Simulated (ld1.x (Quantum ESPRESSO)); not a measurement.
**Pseudopotential generation for Rb: PAW, PBEsol**

Aim: build the potential from the settings below, then test how well it stands in for the atom: other configurations, scattering, ghost states and the plane-wave cutoff that it needs.

Method: ld1.x (Quantum ESPRESSO) 7.5, PBEsol, scalar-relativistic.

**1. Settings**

Typed settings, in words:

```json
{"element": "rubidium (Rb, Z = 37)", "type": "PAW", "frozen core": "[Ar] 3d10", "valence charge": "9", "reference configuration": "4s2 4p6 4d0 5s0 5p0 (charge +1)", "partial waves": "4s (bound): rcut 1.95, rcutus 2.35 bohr; 5s (bound, empty): rcut 1.95, rcutus 2.35 bohr; 4p (bound): rcut 2.25, rcutus 2.45 bohr; 5p (bound, empty): rcut 2.25, rcutus 2.45 bohr; 4d (bound, empty): rcut 2.85, rcutus 3.15 bohr; 4d channel at 4.7 Ry: rcut 2.85, rcutus 3.15 bohr", "local potential": "all-electron potential smoothed inside 2.70 bohr (lloc = -1)", "core correction": "Bessel-smoothed model core, default radius (core density twice the valence density)", "augmentation charge": "BESSEL, radius 1.95 bohr"}
```

An earlier all-electron run gives the scale for the radii.

All-electron outer shells of the reference configuration (PBEsol, scalar-relativistic, ld1.x):

```csv
shell,level (eV),outermost node (bohr),outermost maximum (bohr)
3p,-230.40,0.19,0.44
3d,-109.74,–,0.39
4s,-37.62,0.62,1.25
4p,-21.64,0.64,1.42
5s,-5.91,1.76,3.77
4d,-3.66,0.70,2.56
5p,-3.51,2.13,4.84
```

**2. Generating the potential**

Contents of Rb.in:

```
 &input
   title='Rb', zed=37., rel=1, dft='PBESOL', iswitch=3,
   config='[Kr] 4d0 5s0 5p0',
   nld=3, rlderiv=3.40, eminld=-5.0, emaxld=5.0, deld=0.02
 /
 &inputp
   pseudotype=3, lpaw=.true., tm=.true., lloc=-1, rcloc=2.70,
   nlcc=.true., new_core_ps=.true.,
   which_augfun='BESSEL', rmatch_augfun=1.95,
   file_pseudopw='Rb.UPF', file_wfcaegen='ae.wfc', file_wfcncgen='nc.wfc', file_beta='beta', file_chi='chi', file_wfcusgen='us.wfc'
 /
6
4S  1  0   2.00   0.00  1.95  2.35  0.0
5S  2  0   0.00   0.00  1.95  2.35  0.0
4P  2  1   6.00   0.00  2.25  2.45  0.0
5P  3  1   0.00   0.00  2.25  2.45  0.0
4D  3  2   0.00   0.00  2.85  3.15  0.0
4D  3  2   0.00   4.70  2.85  3.15  0.0
 &test
   configts(1)='4s2 4p6 4d0 5s0 5p0'
 /
```

Command:

```sh
$ ld1.x < Rb.in > Rb.out
```

Output in Rb.out (without the banner and most projector matrices):

```text
     Program LD1 v.7.5
     --------------------------- All-electron run ----------------------------

     Rb
     scalar relativistic calculation

     atomic number is 37.00
     dft =PBESOL   lsd =0 sic =0 latt =0  beta=0.20 tr2=1.0E-14
     Exchange-correlation= PBESOL
                           (   1   4  10   8   0   0   0)
     mesh =1219 r(mesh) = 100.89517 a.u. xmin = -7.00 dx = 0.01250
     1 Ry =  13.60569312 eV, c = 137.03599908

     n l     nl                  e(Ry)          e(Ha)          e(eV)
     1 0     1S 1( 2.00)     -1104.5993      -552.2996    -15028.8387
     2 0     2S 1( 2.00)      -147.9282       -73.9641     -2012.6651
     2 1     2P 1( 6.00)      -131.2161       -65.6081     -1785.2866
     3 0     3S 1( 2.00)       -22.2925       -11.1463      -303.3050
     3 1     3P 1( 6.00)       -16.9343        -8.4672      -230.4033
     4 0     4S 1( 2.00)        -2.7650        -1.3825       -37.6196
     4 1     4P 1( 6.00)        -1.5906        -0.7953       -21.6414
     3 2     3D 1(10.00)        -8.0657        -4.0328      -109.7389
     4 2     4D 1( 0.00)        -0.2687        -0.1343        -3.6552
     5 0     5S 1( 0.00)        -0.4347        -0.2173        -5.9142
     5 1     5P 1( 0.00)        -0.2581        -0.1291        -3.5118

     final scf error:  7.8E-15 reached in  38 iterations

     Etot =   -5958.389741 Ry,   -2979.194870 Ha,  -81068.022321 eV

     Ekin =    6101.857050 Ry,    3050.928525 Ha,   83019.994499 eV
     Encl =  -14348.717513 Ry,   -7174.358756 Ha, -195224.247185 eV
     Eh   =    2485.836502 Ry,    1242.918251 Ha,   33821.528595 eV
     Exc  =    -197.365780 Ry,     -98.682890 Ha,   -2685.298231 eV

     normalization and overlap integrals

     s(1S/1S) =  1.000000  <r> =   0.0403  <r2> =    0.0022  r(max) =   0.0264
     s(2S/2S) =  1.000000  <r> =   0.1779  <r2> =    0.0373  r(max) =   0.1498
     s(2P/2P) =  1.000000  <r> =   0.1552  <r2> =    0.0294  r(max) =   0.1196
     s(3S/3S) =  1.000000  <r> =   0.5110  <r2> =    0.2999  r(max) =   0.4500
     s(3P/3P) =  1.000000  <r> =   0.5191  <r2> =    0.3150  r(max) =   0.4444
     s(4S/4S) =  1.000000  <r> =   1.4530  <r2> =    2.4074  r(max) =   1.2543
     s(4P/4P) =  1.000000  <r> =   1.7128  <r2> =    3.3971  r(max) =   1.4213
     s(3D/3D) =  1.000000  <r> =   0.5255  <r2> =    0.3384  r(max) =   0.3922
     s(4D/4D) =  1.000000  <r> =   3.6730  <r2> =   16.7600  r(max) =   2.5576
     s(5S/5S) =  1.000000  <r> =   4.3205  <r2> =   21.1504  r(max) =   3.7681
     s(5P/5P) =  1.000000  <r> =   5.6804  <r2> =   36.8519  r(max) =   4.8384

     ------------------------ End of All-electron run ------------------------

     --------------------- Generating PAW atomic setup --------------------

      Generating local potential from pseudized AE potential:
      Matching radius rcloc =   2.7000

      Local pseudo, rcloc= 2.689 Estimated cut-off energy=     3.31 Ry

      Computing core charge for nlcc:

       r > 0.93 : true rho core
      Core charge pseudized with two Bessel functions
      Integrated core pseudo-charge :  13.47
      Wfc-us  4S rcutus= 2.373  Estimated cut-off energy=     9.66 Ry
      Wfc-us  5S rcutus= 2.373  Estimated cut-off energy=    19.73 Ry
      Wfc-us  4P rcutus= 2.433  Estimated cut-off energy=    13.98 Ry
      Wfc-us  5P rcutus= 2.433  Estimated cut-off energy=    24.83 Ry
      Wfc-us  4D rcutus= 3.124  Estimated cut-off energy=    11.49 Ry
      Wfc-us  4D rcutus= 3.124  Estimated cut-off energy=    16.69 Ry

     Required augmentation: BESSEL   radius:    1.950000
     Suggested rho cutoff for augmentation:  25.66 Ry

     Estimated PAW energy = -235.788841 Ryd

     The PAW screened D coefficients
     0.85214     0.77636     0.00000     0.00000     0.00000     0.00000
     0.77636     0.31324     0.00000     0.00000     0.00000     0.00000
     0.00000     0.00000    -0.57827    -0.08925     0.00000     0.00000
     0.00000     0.00000    -0.08925    -0.05760     0.00000     0.00000
     0.00000     0.00000     0.00000     0.00000    -0.09036     0.02510
     0.00000     0.00000     0.00000     0.00000     0.02510     0.69076

     The PAW descreened D coefficients (US)
    -0.52379    -0.42884     0.00000     0.00000     0.00000     0.00000
    -0.42884    -0.46503     0.00000     0.00000     0.00000     0.00000
     0.00000     0.00000    -0.21786    -0.23151     0.00000     0.00000
     0.00000     0.00000    -0.23151    -0.18790     0.00000     0.00000
     0.00000     0.00000     0.00000     0.00000     0.23316     0.71589
     0.00000     0.00000     0.00000     0.00000     0.71589     1.01223

     ------------------- End of pseudopotential generation -------------------

     [... the all-electron block is printed once more ...]


     Computing logarithmic derivative in   3.38838
     Computing logarithmic derivative in   3.38838
     Computing the partial wave expansion
     R is outside the sphere for l=    0 j= 0.00
     R is outside the sphere for l=    0 j= 0.00
     R is outside the sphere for l=    1 j= 0.00
     R is outside the sphere for l=    1 j= 0.00
     R is outside the sphere for l=    2 j= 0.00
     R is outside the sphere for l=    2 j= 0.00

     ---------------------- Testing the pseudopotential ----------------------

     Rb
     scalar relativistic calculation

     atomic number is 37.00   valence charge is  9.00
     dft = SLA  PW   PSX  PSC   lsd =0 sic =0 latt =0  beta=0.20 tr2=1.0E-14
     mesh =1219 r(mesh) = 100.89517 xmin = -7.00 dx = 0.01250

     n l     nl             e AE (Ry)        e PS (Ry)    De AE-PS (Ry)
     1 0     4S   1( 2.00)       -2.76499       -2.76499       -0.00000
     2 1     4P   1( 6.00)       -1.59061       -1.59061       -0.00000
     3 2     4D   1( 0.00)       -0.26865       -0.26865       -0.00000
     2 0     5S   1( 0.00)       -0.43469       -0.43469       -0.00000
     3 1     5P   1( 0.00)       -0.25811       -0.25811       -0.00000

     eps = 5.6E-16  iter =  3

     Etot =   -5958.389741 Ry,   -2979.194870 Ha,  -81068.022321 eV
     Etotps =  -235.788840 Ry,    -117.894420 Ha,   -3208.070601 eV

     Ekin =      75.388887 Ry,      37.694443 Ha,    1025.718057 eV
     Encl =    -148.903074 Ry,     -74.451537 Ha,   -2025.929529 eV
     Ehrt =      35.091128 Ry,      17.545564 Ha,     477.439113 eV
     Ecxc =    -197.365781 Ry,     -98.682890 Ha,   -2685.298243 eV
     (Ecc =     -37.960531 Ry,     -18.980266 Ha,    -516.479342 eV)

     ---------------------- End of pseudopotential test ----------------------
```

Run time: 2.5 s. Hardware: 1 thread, shared host. (Generation and the later configuration tests together.)

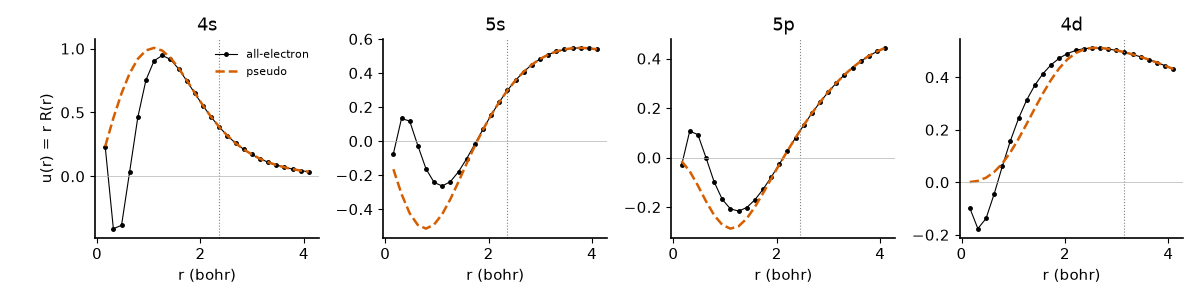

Bound waves of the atom and their pseudo partners (4s, 5s, 5p, 4d), with the matching radii dotted. The curves join 26 sampled radii, too few to resolve the innermost nodes.

**3. Configuration tests**

Contents of Rb.test.in:

```
 &input
   title='Rb', zed=37., rel=1, dft='PBESOL', iswitch=2,
   config='[Kr] 4d0 5s0 5p0'
 /
 &test
   file_pseudo='Rb.UPF', nconf=8,
   configts(1)='4s2 4p6 4d0 5s0 5p0',
   configts(2)='4s2 4p6 4d0 5s1 5p0',
   configts(3)='4s2 4p6 4d0 5s0.5 5p0',
   configts(4)='4s2 4p6 4d0 5s0 5p1',
   configts(5)='4s2 4p6 4d0.5 5s0.5 5p0',
   configts(6)='4s2 4p5 4d0 5s1 5p0',
   configts(7)='4s2 4p6 4d1 5s0 5p0',
   configts(8)='4s1 4p6 4d0 5s1 5p0'
 /
```

Command:

```sh
$ ld1.x < Rb.test.in > Rb.test.out
```

Rb.test.out, the pseudopotential blocks:

```text
     ---------------------- Testing the pseudopotential ----------------------

     Rb
     scalar relativistic calculation

     atomic number is 37.00   valence charge is  9.00
     dft =SLA  PW   PSX  PSC   lsd =0 sic =0 latt =0  beta=0.20 tr2=1.0E-14
     mesh =1219 r(mesh) = 100.89517 xmin = -7.00 dx = 0.01250

     n l     nl             e AE (Ry)        e PS (Ry)    De AE-PS (Ry)
     1 0     4S   1( 2.00)       -2.76499       -2.76499       -0.00000
     2 1     4P   1( 6.00)       -1.59061       -1.59061       -0.00000
     3 2     4D   1( 0.00)       -0.26865       -0.26865       -0.00000
     2 0     5S   1( 0.00)       -0.43469       -0.43469       -0.00000
     3 1     5P   1( 0.00)       -0.25811       -0.25811       -0.00000

     eps = 5.6E-16  iter =  3

     Etot =   -5958.389741 Ry,   -2979.194870 Ha,  -81068.022321 eV
     Etotps =  -235.788840 Ry,    -117.894420 Ha,   -3208.070601 eV

     Ekin =      75.388887 Ry,      37.694443 Ha,    1025.718057 eV
     Encl =    -148.903074 Ry,     -74.451537 Ha,   -2025.929529 eV
     Ehrt =      35.091128 Ry,      17.545564 Ha,     477.439113 eV
     Ecxc =    -197.365781 Ry,     -98.682890 Ha,   -2685.298243 eV
     (Ecc =     -37.960531 Ry,     -18.980266 Ha,    -516.479342 eV)

     ---------------------- End of pseudopotential test ----------------------

     ---------------------- Testing the pseudopotential ----------------------

     Rb
     [...]
     n l     nl             e AE (Ry)        e PS (Ry)    De AE-PS (Ry)
     1 0     4S   1( 2.00)       -2.34501       -2.34553        0.00052
     2 1     4P   1( 6.00)       -1.17438       -1.17483        0.00045
     3 2     4D   1( 0.00)        0.00000        0.00000        0.00000
     2 0     5S   1( 1.00)       -0.16333       -0.16341        0.00009
     3 1     5P   1( 0.00)       -0.05418       -0.05419        0.00001

     eps = 9.8E-15  iter = 17

     Etot =   -5958.688803 Ry,   -2979.344401 Ha,  -81072.091264 eV
     Etotps =  -236.087945 Ry,    -118.043972 Ha,   -3212.140125 eV
     dEtot_ae =      -0.299062 Ry
     dEtot_ps =      -0.299104 Ry,   Delta E=       0.000043 Ry

     [...]
     ---------------------- End of pseudopotential test ----------------------

     ---------------------- Testing the pseudopotential ----------------------

     Rb
     [...]
     n l     nl             e AE (Ry)        e PS (Ry)    De AE-PS (Ry)
     1 0     4S   1( 2.00)       -2.54021       -2.54042        0.00021
     2 1     4P   1( 6.00)       -1.36837       -1.36859        0.00022
     3 2     4D   1( 0.00)       -0.11708       -0.11713        0.00005
     2 0     5S   1( 0.50)       -0.29712       -0.29714        0.00003
     3 1     5P   1( 0.00)       -0.16081       -0.16084        0.00002

     eps = 2.9E-16  iter =  9

     Etot =   -5958.574056 Ry,   -2979.287028 Ha,  -81070.530057 eV
     Etotps =  -235.973164 Ry,    -117.986582 Ha,   -3210.578453 eV
     dEtot_ae =      -0.184315 Ry
     dEtot_ps =      -0.184324 Ry,   Delta E=       0.000008 Ry

     [...]
     ---------------------- End of pseudopotential test ----------------------

     ---------------------- Testing the pseudopotential ----------------------

     Rb
     [...]
     n l     nl             e AE (Ry)        e PS (Ry)    De AE-PS (Ry)
     1 0     4S   1( 2.00)       -2.45284       -2.45282       -0.00002
     2 1     4P   1( 6.00)       -1.27989       -1.27987       -0.00002
     3 2     4D   1( 0.00)       -0.04370       -0.04372        0.00002
     2 0     5S   1( 0.00)       -0.20920       -0.20921        0.00002
     3 1     5P   1( 1.00)       -0.09748       -0.09748        0.00000

     eps = 1.9E-16  iter = 14

     Etot =   -5958.579114 Ry,   -2979.289557 Ha,  -81070.598870 eV
     Etotps =  -235.978229 Ry,    -117.989115 Ha,   -3210.647372 eV
     dEtot_ae =      -0.189373 Ry
     dEtot_ps =      -0.189389 Ry,   Delta E=       0.000016 Ry

     [...]
     ---------------------- End of pseudopotential test ----------------------

     ---------------------- Testing the pseudopotential ----------------------

     Rb
     [...]
     n l     nl             e AE (Ry)        e PS (Ry)    De AE-PS (Ry)
     1 0     4S   1( 2.00)       -2.40235       -2.40255        0.00019
     2 1     4P   1( 6.00)       -1.23130       -1.23148        0.00018
     3 2     4D   1( 0.50)       -0.02824       -0.02824        0.00000
     2 0     5S   1( 0.50)       -0.19137       -0.19139        0.00002
     3 1     5P   1( 0.00)       -0.08109       -0.08109       -0.00001

     eps = 2.2E-15  iter = 14

     Etot =   -5958.606951 Ry,   -2979.303476 Ha,  -81070.977619 eV
     Etotps =  -236.006064 Ry,    -118.003032 Ha,   -3211.026076 eV
     dEtot_ae =      -0.217210 Ry
     dEtot_ps =      -0.217223 Ry,   Delta E=       0.000013 Ry

     [...]
     ---------------------- End of pseudopotential test ----------------------

     ---------------------- Testing the pseudopotential ----------------------

     Rb
     [...]
     n l     nl             e AE (Ry)        e PS (Ry)    De AE-PS (Ry)
     1 0     4S   1( 2.00)       -3.17124       -3.17257        0.00133
     2 1     4P   1( 5.00)       -1.95658       -1.95868        0.00210
     3 2     4D   1( 0.00)       -0.48124       -0.48153        0.00029
     2 0     5S   1( 1.00)       -0.59324       -0.59278       -0.00046
     3 1     5P   1( 0.00)       -0.38784       -0.38819        0.00035

     eps = 1.2E-15  iter = 14

     Etot =   -5957.134359 Ry,   -2978.567179 Ha,  -81050.941976 eV
     Etotps =  -234.531981 Ry,    -117.265991 Ha,   -3190.970168 eV
     dEtot_ae =       1.255382 Ry
     dEtot_ps =       1.256859 Ry,   Delta E=      -0.001476 Ry

     [...]
     ---------------------- End of pseudopotential test ----------------------

     ---------------------- Testing the pseudopotential ----------------------

     Rb
     [...]
     n l     nl             e AE (Ry)        e PS (Ry)    De AE-PS (Ry)
     1 0     4S   1( 2.00)       -2.44098       -2.44104        0.00006
     2 1     4P   1( 6.00)       -1.26977       -1.26982        0.00006
     3 2     4D   1( 1.00)       -0.04600       -0.04600        0.00000
     2 0     5S   1( 0.00)       -0.20612       -0.20612       -0.00000
     3 1     5P   1( 0.00)       -0.09682       -0.09681       -0.00001

     eps = 8.1E-15  iter = 18

     Etot =   -5958.526314 Ry,   -2979.263157 Ha,  -81069.880499 eV
     Etotps =  -235.925403 Ry,    -117.962701 Ha,   -3209.928631 eV
     dEtot_ae =      -0.136574 Ry
     dEtot_ps =      -0.136563 Ry,   Delta E=      -0.000011 Ry

     [...]
     ---------------------- End of pseudopotential test ----------------------

     ---------------------- Testing the pseudopotential ----------------------

     Rb
     [...]
     n l     nl             e AE (Ry)        e PS (Ry)    De AE-PS (Ry)
     1 0     4S   1( 1.00)       -3.22497       -3.22509        0.00011
     2 1     4P   1( 6.00)       -2.00089       -2.00187        0.00098
     3 2     4D   1( 0.00)       -0.49794       -0.49786       -0.00008
     2 0     5S   1( 1.00)       -0.59808       -0.59791       -0.00017
     3 1     5P   1( 0.00)       -0.38965       -0.38995        0.00030

     eps = 5.7E-16  iter = 14

     Etot =   -5955.915003 Ry,   -2977.957501 Ha,  -81034.351792 eV
     Etotps =  -233.313270 Ry,    -116.656635 Ha,   -3174.388752 eV
     dEtot_ae =       2.474738 Ry
     dEtot_ps =       2.475570 Ry,   Delta E=      -0.000832 Ry

     [...]
     ---------------------- End of pseudopotential test ----------------------
```

Energies count from the reference configuration 4s2 4p6 4d0 5s0 5p0; the error is all-electron less pseudo.

```tsv
valence configuration	charge	ΔE all-electron (eV)	error AE − PS (meV)
4s2 4p6 4d0 5s1 5p0	0	-4.069	+0.6
4s2 4p6 4d0 5s0.5 5p0	+0.5	-2.508	+0.1
4s2 4p6 4d0 5s0 5p1	0	-2.577	+0.2
4s2 4p6 4d0.5 5s0.5 5p0	0	-2.955	+0.2
4s2 4p5 4d0 5s1 5p0	+1	17.080	-20
4s2 4p6 4d1 5s0 5p0	0	-1.858	-0.1
4s1 4p6 4d0 5s1 5p0	+1	33.671	-11
```

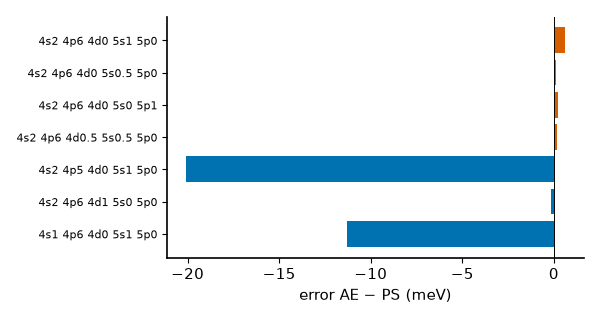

Error of the potential in each test configuration.

**4. Does it scatter like the atom?**

Taken from the files of the generation run. The phase is arctan(r·u′/u) with u = r·R, unwrapped, with energies in Ry. A pole is an energy at which the radial function vanishes at the test radius. The pseudo phase is shifted by a multiple of π to meet the all-electron one at the reference energy. Levels narrower than the energy grid can be missing from the poles. Left out: s, where the overlap operator is not positive , so their phases aren't trusted. The last column is the largest difference on the grid between −1 and +1 Ry.

| channel | radius (bohr) | reference (Ry) | poles AE | poles PS | window around the reference with phases within 0.05 rad (Ry) | largest difference near zero (rad) |
| --- | --- | --- | --- | --- | --- | --- |
| p | 3.39 | -0.26 | -1.50, 2.27 | -1.50, 2.17 | below 3.2 | 0.006 |
| d | 3.39 | -0.27 | 0.32, 3.93 | 0.32, 3.92 | below 1.5 | 0.010 |

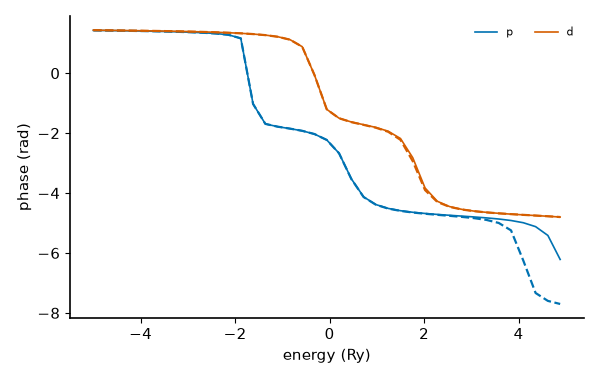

All-electron (solid) and pseudo (dashed) phases against energy.

**5. Plane-wave convergence, by spherical Bessel functions**

This step uses the generator's waves and projectors in a separate script. Basis: spherical Bessel functions vanishing at 20 bohr, q² up to the cutoff; potential fixed at the reference.

No cutoffs are read. The overlap operator is not positive in s (lowest eigenvalue -0.318), so the test is not defined there. The ghost test is not conclusive.

**6. What came out**

| quantity | value |
| --- | --- |
| cutoffs | not determined |
| bound ghosts | not determined |
| largest test error (AE − PS) | -20 meV, for 4s2 4p5 4d0 5s1 5p0 |
| largest phase difference near zero energy, channels read | 0.010 rad |
| lowest eigenvalue of the overlap (Bessel basis) | -0.318 (s) |

What this shows: The overlap operator is not positive definite in s, so a plane-wave run would break down once the basis is large enough. By total energies transferability is good: the largest error is 20 meV on 17.1 eV, for 4s2 4p5 4d0 5s1 5p0. No cutoffs are read. Ghosts could not be judged. Near zero energy the phases of the channels with partial waves that could be evaluated agree within 0.010 rad. These are tests on the free atom; a crystal test is still owed.
